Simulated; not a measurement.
**Run report: GeH2F2, molecular dynamics (part 1 of 3)**

System: GeH2F2.
Method: RKS B3LYP-D4/def2-mTZVP.

It belongs to a series of runs on one base structure; here: dynamics from the highest image of the converged band.

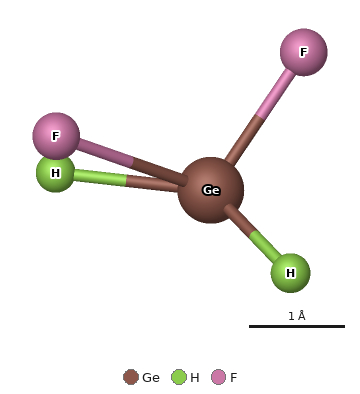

*The input geometry (ball-and-stick view, seen at a tilt). Sticks mark near contacts.*

Bond lengths as drawn: F–Ge 1.75 to 2.05 Å and Ge–H 1.56 to 1.65 Å.

**Input**
```yaml
crystal:
  periodic: [false, false, false]
  atoms:
    - { symbol: Ge, position_ang: [-0.253744, -0.079117, 0.34066] }
    - { symbol: H, position_ang: [0.989168, 0.081462, 1.412558] }
    - { symbol: F, position_ang: [1.791084, -0.017498, 0.393521] }
    - { symbol: F, position_ang: [-0.695269, 1.33915, -0.588844] }
    - { symbol: H, position_ang: [-0.576537, -1.217898, -0.669996] }
basis:
  gaussian: { orbitals: def2-mTZVP }
hamiltonian:
  xc: b3lyp
  dispersion: d4
md:
  timestep: 0.5
  n_steps: 200
  ensemble: nve
  temperature: 100.0
  initial_velocities: maxwell_boltzmann
  seed: 11221
```

Machine: 1 thread of AMD EPYC (Zen 3), 32 GiB of memory available, shared host.

Launched with:
```bash
dft run input.yaml --threads 1 --pin off --max-ram 2048MiB --backend cpu --events-out ev --progress --plain --runs-dir out
```

**Log**
```
Engine: dft, x86_64-unknown-linux-gnu
Functional definition: B3LYP
  parameter a0 = 0.2
  parameter ax = 0.72
  parameter ac = 0.81
  exchange = (1 - a0 - ax)*slater_x + ax*b88_x + a0*exact_x
  correlation = (1 - ac)*vwn_rpa_c + ac*lyp_c
764 factors; integrals over basis functions are off by at most 4.1e-4 eV
mean field evaluation 1: about -61982.7905 eV, gradient 5.6e1 eV
mean field evaluation 2: about -61956.0375 eV, gradient 1.4e2 eV
mean field evaluation 4: about -61987.1305 eV, gradient 1.0e1 eV
mean field evaluation 8: about -61987.2819 eV, gradient 6.0e-1 eV
mean field evaluation 16: about -61987.2825 eV, gradient 4.0e-5 eV
mean field -61987.28245825 eV, -2277.9906138517 hartree, gradient 4.0e-5 eV, S^2 0.000000; 0 other end points of the search recorded, 0 dependent functions left out
the calculation of the forces begins
reference -61987.28264423 eV, -2277.9906206862 hartree; 26, 26 occupied and 54, 54 virtual orbitals, 764 factors
md step     0: t =     0.00 fs  T =   100.0 K  F+E_penalty+E_count = -61987.37603239 eV  E_kin = 0.038778 eV  conserved = -61987.33725439 eV  (27 SCF iters)
these checks for a lower state are left out or cut short: starts, cluster_reference, orbital_swaps, neighbouring_geometries, increment
764 factors; integrals over basis functions are off by at most 4.1e-4 eV
mean field -61987.28241430 eV, -2277.9906122364 hartree, gradient 2.0e-5 eV, S^2 0.000000; 0 other end points of the search recorded, 0 dependent functions left out
the calculation of the forces begins
reference -61987.28260000 eV, -2277.9906190607 hartree; 26, 26 occupied and 54, 54 virtual orbitals, 764 factors
md step     1: t =     0.50 fs  T =    99.7 K  F+E_penalty+E_count = -61987.37592613 eV  E_kin = 0.038674 eV  conserved = -61987.33725228 eV  (26 SCF iters)
[... from here on the SCF iterations and repeated set-up lines of each step are left out, up to the last step ...]
md step     2: t =     1.00 fs  T =    99.1 K  F+E_penalty+E_count = -61987.37569004 eV  E_kin = 0.038444 eV  conserved = -61987.33724647 eV  (25 SCF iters)
md step     3: t =     1.50 fs  T =    98.5 K  F+E_penalty+E_count = -61987.37541688 eV  E_kin = 0.038180 eV  conserved = -61987.33723728 eV  (25 SCF iters)
md step     4: t =     2.00 fs  T =    98.1 K  F+E_penalty+E_count = -61987.37525356 eV  E_kin = 0.038028 eV  conserved = -61987.33722520 eV  (26 SCF iters)
md step     5: t =     2.50 fs  T =    98.5 K  F+E_penalty+E_count = -61987.37539319 eV  E_kin = 0.038182 eV  conserved = -61987.33721086 eV  (26 SCF iters)
md step     6: t =     3.00 fs  T =   100.2 K  F+E_penalty+E_count = -61987.37606530 eV  E_kin = 0.038870 eV  conserved = -61987.33719487 eV  (25 SCF iters)
md step     7: t =     3.50 fs  T =   104.1 K  F+E_penalty+E_count = -61987.37752646 eV  E_kin = 0.040349 eV  conserved = -61987.33717769 eV  (26 SCF iters)
md step     8: t =     4.00 fs  T =   110.6 K  F+E_penalty+E_count = -61987.38005346 eV  E_kin = 0.042894 eV  conserved = -61987.33715948 eV  (27 SCF iters)
md step     9: t =     4.50 fs  T =   120.7 K  F+E_penalty+E_count = -61987.38394133 eV  E_kin = 0.046801 eV  conserved = -61987.33713999 eV  (26 SCF iters)
md step    10: t =     5.00 fs  T =   135.1 K  F+E_penalty+E_count = -61987.38950756 eV  E_kin = 0.052389 eV  conserved = -61987.33711851 eV  (27 SCF iters)
md step    11: t =     5.50 fs  T =   154.7 K  F+E_penalty+E_count = -61987.39710299 eV  E_kin = 0.060009 eV  conserved = -61987.33709439 eV  (31 SCF iters)
md step    12: t =     6.00 fs  T =   180.7 K  F+E_penalty+E_count = -61987.40712612 eV  E_kin = 0.070059 eV  conserved = -61987.33706682 eV  (30 SCF iters)
md step    13: t =     6.50 fs  T =   214.0 K  F+E_penalty+E_count = -61987.42003737 eV  E_kin = 0.083002 eV  conserved = -61987.33703583 eV  (31 SCF iters)
md step    14: t =     7.00 fs  T =   256.2 K  F+E_penalty+E_count = -61987.43636223 eV  E_kin = 0.099359 eV  conserved = -61987.33700337 eV  (30 SCF iters)
md step    15: t =     7.50 fs  T =   308.7 K  F+E_penalty+E_count = -61987.45666814 eV  E_kin = 0.119693 eV  conserved = -61987.33697492 eV  (31 SCF iters)
md step    16: t =     8.00 fs  T =   372.7 K  F+E_penalty+E_count = -61987.48149038 eV  E_kin = 0.144528 eV  conserved = -61987.33696196 eV  (30 SCF iters)
md step    17: t =     8.50 fs  T =   449.2 K  F+E_penalty+E_count = -61987.51117337 eV  E_kin = 0.174189 eV  conserved = -61987.33698458 eV  (31 SCF iters)
md step    18: t =     9.00 fs  T =   537.7 K  F+E_penalty+E_count = -61987.54559044 eV  E_kin = 0.208518 eV  conserved = -61987.33707249 eV  (30 SCF iters, 3 dispersion substeps)
md step    19: t =     9.50 fs  T =   635.6 K  F+E_penalty+E_count = -61987.58373142 eV  E_kin = 0.246469 eV  conserved = -61987.33726255 eV  (26 SCF iters, 3 dispersion substeps)
md step    20: t =    10.00 fs  T =   736.6 K  F+E_penalty+E_count = -61987.62323062 eV  E_kin = 0.285653 eV  conserved = -61987.33757727 eV  (31 SCF iters, 3 dispersion substeps)
md step    21: t =    10.50 fs  T =   830.8 K  F+E_penalty+E_count = -61987.66013337 eV  E_kin = 0.322151 eV  conserved = -61987.33798287 eV  (29 SCF iters, 3 dispersion substeps)
md step    22: t =    11.00 fs  T =   905.6 K  F+E_penalty+E_count = -61987.68951653 eV  E_kin = 0.351186 eV  conserved = -61987.33833075 eV  (29 SCF iters, 3 dispersion substeps)
md step    23: t =    11.50 fs  T =   952.5 K  F+E_penalty+E_count = -61987.70772433 eV  E_kin = 0.369374 eV  conserved = -61987.33835057 eV  (29 SCF iters, 3 dispersion substeps)
md step    24: t =    12.00 fs  T =   975.6 K  F+E_penalty+E_count = -61987.71612521 eV  E_kin = 0.378308 eV  conserved = -61987.33781715 eV  (29 SCF iters, 3 dispersion substeps)
md step    25: t =    12.50 fs  T =   997.8 K  F+E_penalty+E_count = -61987.72382265 eV  E_kin = 0.386921 eV  conserved = -61987.33690187 eV  (29 SCF iters, 3 dispersion substeps)
md step    26: t =    13.00 fs  T =  1052.9 K  F+E_penalty+E_count = -61987.74460059 eV  E_kin = 0.408296 eV  conserved = -61987.33630503 eV  (29 SCF iters, 3 dispersion substeps)
md step    27: t =    13.50 fs  T =  1161.0 K  F+E_penalty+E_count = -61987.78687965 eV  E_kin = 0.450195 eV  conserved = -61987.33668496 eV  (30 SCF iters, 3 dispersion substeps)
md step    28: t =    14.00 fs  T =  1307.1 K  F+E_penalty+E_count = -61987.84475755 eV  E_kin = 0.506882 eV  conserved = -61987.33787596 eV  (30 SCF iters, 3 dispersion substeps)
md step    29: t =    14.50 fs  T =  1448.2 K  F+E_penalty+E_count = -61987.90058895 eV  E_kin = 0.561564 eV  conserved = -61987.33902526 eV  (30 SCF iters, 3 dispersion substeps)
md step    30: t =    15.00 fs  T =  1541.7 K  F+E_penalty+E_count = -61987.93730140 eV  E_kin = 0.597832 eV  conserved = -61987.33946979 eV  (30 SCF iters, 3 dispersion substeps)
md step    31: t =    15.50 fs  T =  1570.7 K  F+E_penalty+E_count = -61987.94825236 eV  E_kin = 0.609086 eV  conserved = -61987.33916685 eV  (30 SCF iters, 3 dispersion substeps)
md step    32: t =    16.00 fs  T =  1546.6 K  F+E_penalty+E_count = -61987.93818121 eV  E_kin = 0.599734 eV  conserved = -61987.33844677 eV  (30 SCF iters, 3 dispersion substeps)
md step    33: t =    16.50 fs  T =  1497.8 K  F+E_penalty+E_count = -61987.91847125 eV  E_kin = 0.580816 eV  conserved = -61987.33765552 eV  (30 SCF iters, 3 dispersion substeps)
md step    34: t =    17.00 fs  T =  1456.6 K  F+E_penalty+E_count = -61987.90185022 eV  E_kin = 0.564841 eV  conserved = -61987.33700941 eV  (30 SCF iters, 3 dispersion substeps)
md step    35: t =    17.50 fs  T =  1449.9 K  F+E_penalty+E_count = -61987.89886395 eV  E_kin = 0.562251 eV  conserved = -61987.33661281 eV  (31 SCF iters, 3 dispersion substeps)
md step    36: t =    18.00 fs  T =  1494.5 K  F+E_penalty+E_count = -61987.91604092 eV  E_kin = 0.579520 eV  conserved = -61987.33652090 eV  (29 SCF iters, 3 dispersion substeps)
md step    37: t =    18.50 fs  T =  1594.0 K  F+E_penalty+E_count = -61987.95489957 eV  E_kin = 0.618120 eV  conserved = -61987.33677958 eV  (27 SCF iters, 3 dispersion substeps)
md step    38: t =    19.00 fs  T =  1737.6 K  F+E_penalty+E_count = -61988.01123239 eV  E_kin = 0.673814 eV  conserved = -61987.33741823 eV  (29 SCF iters, 3 dispersion substeps)
md step    39: t =    19.50 fs  T =  1899.1 K  F+E_penalty+E_count = -61988.07480537 eV  E_kin = 0.736422 eV  conserved = -61987.33838323 eV  (30 SCF iters, 3 dispersion substeps)
md step    40: t =    20.00 fs  T =  2040.0 K  F+E_penalty+E_count = -61988.13049759 eV  E_kin = 0.791082 eV  conserved = -61987.33941579 eV  (30 SCF iters, 3 dispersion substeps)
md step    41: t =    20.50 fs  T =  2121.5 K  F+E_penalty+E_count = -61988.16262779 eV  E_kin = 0.822667 eV  conserved = -61987.33996067 eV  (29 SCF iters, 3 dispersion substeps)
md step    42: t =    21.00 fs  T =  2125.2 K  F+E_penalty+E_count = -61988.16346238 eV  E_kin = 0.824104 eV  conserved = -61987.33935832 eV  (30 SCF iters, 3 dispersion substeps)
md step    43: t =    21.50 fs  T =  2075.6 K  F+E_penalty+E_count = -61988.14243299 eV  E_kin = 0.804861 eV  conserved = -61987.33757202 eV  (29 SCF iters, 3 dispersion substeps)
md step    44: t =    22.00 fs  T =  2036.5 K  F+E_penalty+E_count = -61988.12557260 eV  E_kin = 0.789718 eV  conserved = -61987.33585419 eV  (29 SCF iters, 3 dispersion substeps)
md step    45: t =    22.50 fs  T =  2066.6 K  F+E_penalty+E_count = -61988.13720756 eV  E_kin = 0.801369 eV  conserved = -61987.33583879 eV  (29 SCF iters, 3 dispersion substeps)
md step    46: t =    23.00 fs  T =  2166.1 K  F+E_penalty+E_count = -61988.17750909 eV  E_kin = 0.839974 eV  conserved = -61987.33753489 eV  (30 SCF iters, 3 dispersion substeps)
md step    47: t =    23.50 fs  T =  2277.2 K  F+E_penalty+E_count = -61988.22236478 eV  E_kin = 0.883048 eV  conserved = -61987.33931629 eV  (29 SCF iters, 3 dispersion substeps)
md step    48: t =    24.00 fs  T =  2335.9 K  F+E_penalty+E_count = -61988.24574071 eV  E_kin = 0.905819 eV  conserved = -61987.33992199 eV  (29 SCF iters, 3 dispersion substeps)
md step    49: t =    24.50 fs  T =  2317.8 K  F+E_penalty+E_count = -61988.23817125 eV  E_kin = 0.898797 eV  conserved = -61987.33937401 eV  (29 SCF iters, 3 dispersion substeps)
md step    50: t =    25.00 fs  T =  2241.6 K  F+E_penalty+E_count = -61988.20757298 eV  E_kin = 0.869251 eV  conserved = -61987.33832163 eV  (29 SCF iters, 3 dispersion substeps)
md step    51: t =    25.50 fs  T =  2147.7 K  F+E_penalty+E_count = -61988.17015654 eV  E_kin = 0.832836 eV  conserved = -61987.33732028 eV  (29 SCF iters, 3 dispersion substeps)
md step    52: t =    26.00 fs  T =  2076.4 K  F+E_penalty+E_count = -61988.14184571 eV  E_kin = 0.805203 eV  conserved = -61987.33664309 eV  (30 SCF iters, 3 dispersion substeps)
md step    53: t =    26.50 fs  T =  2055.9 K  F+E_penalty+E_count = -61988.13363363 eV  E_kin = 0.797255 eV  conserved = -61987.33637876 eV  (29 SCF iters, 3 dispersion substeps)
md step    54: t =    27.00 fs  T =  2097.3 K  F+E_penalty+E_count = -61988.14985272 eV  E_kin = 0.813305 eV  conserved = -61987.33654793 eV  (30 SCF iters, 3 dispersion substeps)
md step    55: t =    27.50 fs  T =  2193.4 K  F+E_penalty+E_count = -61988.18770765 eV  E_kin = 0.850554 eV  conserved = -61987.33715413 eV  (31 SCF iters, 3 dispersion substeps)
md step    56: t =    28.00 fs  T =  2318.8 K  F+E_penalty+E_count = -61988.23733497 eV  E_kin = 0.899186 eV  conserved = -61987.33814930 eV  (26 SCF iters, 3 dispersion substeps)
md step    57: t =    28.50 fs  T =  2433.3 K  F+E_penalty+E_count = -61988.28291890 eV  E_kin = 0.943602 eV  conserved = -61987.33931730 eV  (31 SCF iters, 3 dispersion substeps)
md step    58: t =    29.00 fs  T =  2492.2 K  F+E_penalty+E_count = -61988.30656036 eV  E_kin = 0.966428 eV  conserved = -61987.34013282 eV  (31 SCF iters, 3 dispersion substeps)
md step    59: t =    29.50 fs  T =  2467.4 K  F+E_penalty+E_count = -61988.29664778 eV  E_kin = 0.956810 eV  conserved = -61987.33983754 eV  (29 SCF iters, 3 dispersion substeps)
md step    60: t =    30.00 fs  T =  2374.3 K  F+E_penalty+E_count = -61988.25881884 eV  E_kin = 0.920713 eV  conserved = -61987.33810550 eV  (29 SCF iters, 3 dispersion substeps)
md step    61: t =    30.50 fs  T =  2278.1 K  F+E_penalty+E_count = -61988.21939043 eV  E_kin = 0.883397 eV  conserved = -61987.33599336 eV  (30 SCF iters, 3 dispersion substeps)
md step    62: t =    31.00 fs  T =  2252.8 K  F+E_penalty+E_count = -61988.20907059 eV  E_kin = 0.873607 eV  conserved = -61987.33546350 eV  (29 SCF iters, 3 dispersion substeps)
md step    63: t =    31.50 fs  T =  2316.7 K  F+E_penalty+E_count = -61988.23544919 eV  E_kin = 0.898387 eV  conserved = -61987.33706170 eV  (30 SCF iters, 3 dispersion substeps)
md step    64: t =    32.00 fs  T =  2414.7 K  F+E_penalty+E_count = -61988.27553757 eV  E_kin = 0.936377 eV  conserved = -61987.33916041 eV  (29 SCF iters, 3 dispersion substeps)
md step    65: t =    32.50 fs  T =  2470.6 K  F+E_penalty+E_count = -61988.29815335 eV  E_kin = 0.958058 eV  conserved = -61987.34009537 eV  (29 SCF iters, 3 dispersion substeps)
md step    66: t =    33.00 fs  T =  2446.0 K  F+E_penalty+E_count = -61988.28817177 eV  E_kin = 0.948511 eV  conserved = -61987.33966095 eV  (29 SCF iters, 3 dispersion substeps)
md step    67: t =    33.50 fs  T =  2353.0 K  F+E_penalty+E_count = -61988.25100311 eV  E_kin = 0.912455 eV  conserved = -61987.33854810 eV  (29 SCF iters, 3 dispersion substeps)
md step    68: t =    34.00 fs  T =  2232.7 K  F+E_penalty+E_count = -61988.20322310 eV  E_kin = 0.865798 eV  conserved = -61987.33742506 eV  (29 SCF iters, 3 dispersion substeps)
md step    69: t =    34.50 fs  T =  2129.3 K  F+E_penalty+E_count = -61988.16235333 eV  E_kin = 0.825717 eV  conserved = -61987.33663652 eV  (30 SCF iters, 3 dispersion substeps)
md step    70: t =    35.00 fs  T =  2075.2 K  F+E_penalty+E_count = -61988.14103328 eV  E_kin = 0.804739 eV  conserved = -61987.33629475 eV  (31 SCF iters, 3 dispersion substeps)
md step    71: t =    35.50 fs  T =  2084.7 K  F+E_penalty+E_count = -61988.14481283 eV  E_kin = 0.808391 eV  conserved = -61987.33642161 eV  (31 SCF iters, 3 dispersion substeps)
md step    72: t =    36.00 fs  T =  2152.2 K  F+E_penalty+E_count = -61988.17160246 eV  E_kin = 0.834586 eV  conserved = -61987.33701609 eV  (29 SCF iters, 3 dispersion substeps)
md step    73: t =    36.50 fs  T =  2253.2 K  F+E_penalty+E_count = -61988.21177921 eV  E_kin = 0.873752 eV  conserved = -61987.33802720 eV  (30 SCF iters, 3 dispersion substeps)
md step    74: t =    37.00 fs  T =  2347.0 K  F+E_penalty+E_count = -61988.24936319 eV  E_kin = 0.910128 eV  conserved = -61987.33923520 eV  (27 SCF iters, 3 dispersion substeps)
md step    75: t =    37.50 fs  T =  2387.7 K  F+E_penalty+E_count = -61988.26599335 eV  E_kin = 0.925894 eV  conserved = -61987.34009922 eV  (30 SCF iters, 3 dispersion substeps)
md step    76: t =    38.00 fs  T =  2346.1 K  F+E_penalty+E_count = -61988.24958757 eV  E_kin = 0.909762 eV  conserved = -61987.33982575 eV  (31 SCF iters, 3 dispersion substeps)
md step    77: t =    38.50 fs  T =  2237.8 K  F+E_penalty+E_count = -61988.20582394 eV  E_kin = 0.867765 eV  conserved = -61987.33805907 eV  (29 SCF iters, 3 dispersion substeps)
md step    78: t =    39.00 fs  T =  2130.1 K  F+E_penalty+E_count = -61988.16188912 eV  E_kin = 0.826000 eV  conserved = -61987.33588886 eV  (31 SCF iters, 3 dispersion substeps)
md step    79: t =    39.50 fs  T =  2099.6 K  F+E_penalty+E_count = -61988.14953566 eV  E_kin = 0.814170 eV  conserved = -61987.33536586 eV  (30 SCF iters, 3 dispersion substeps)
md step    80: t =    40.00 fs  T =  2164.2 K  F+E_penalty+E_count = -61988.17626686 eV  E_kin = 0.839219 eV  conserved = -61987.33704776 eV  (30 SCF iters, 3 dispersion substeps)
md step    81: t =    40.50 fs  T =  2265.5 K  F+E_penalty+E_count = -61988.21773496 eV  E_kin = 0.878520 eV  conserved = -61987.33921542 eV  (30 SCF iters, 3 dispersion substeps)
md step    82: t =    41.00 fs  T =  2324.3 K  F+E_penalty+E_count = -61988.24146881 eV  E_kin = 0.901321 eV  conserved = -61987.34014760 eV  (30 SCF iters, 3 dispersion substeps)
md step    83: t =    41.50 fs  T =  2301.4 K  F+E_penalty+E_count = -61988.23208603 eV  E_kin = 0.892422 eV  conserved = -61987.33966414 eV  (29 SCF iters, 3 dispersion substeps)
md step    84: t =    42.00 fs  T =  2210.1 K  F+E_penalty+E_count = -61988.19553403 eV  E_kin = 0.857034 eV  conserved = -61987.33849956 eV  (30 SCF iters, 3 dispersion substeps)
md step    85: t =    42.50 fs  T =  2093.3 K  F+E_penalty+E_count = -61988.14908863 eV  E_kin = 0.811745 eV  conserved = -61987.33734371 eV  (31 SCF iters, 3 dispersion substeps)
md step    86: t =    43.00 fs  T =  1996.5 K  F+E_penalty+E_count = -61988.11075789 eV  E_kin = 0.774214 eV  conserved = -61987.33654396 eV  (30 SCF iters, 3 dispersion substeps)
md step    87: t =    43.50 fs  T =  1952.5 K  F+E_penalty+E_count = -61988.09335836 eV  E_kin = 0.757148 eV  conserved = -61987.33620987 eV  (30 SCF iters, 3 dispersion substeps)
md step    88: t =    44.00 fs  T =  1975.3 K  F+E_penalty+E_count = -61988.10232387 eV  E_kin = 0.765963 eV  conserved = -61987.33636052 eV  (30 SCF iters, 3 dispersion substeps)
```

Timing: the B3LYP-D4/def2-mTZVP dynamics run behind this (5 atoms in its input) took 6.3 min (wall time) on one thread of AMD EPYC 7R43 (Zen 3). The machine was shared, and the program was a development build.
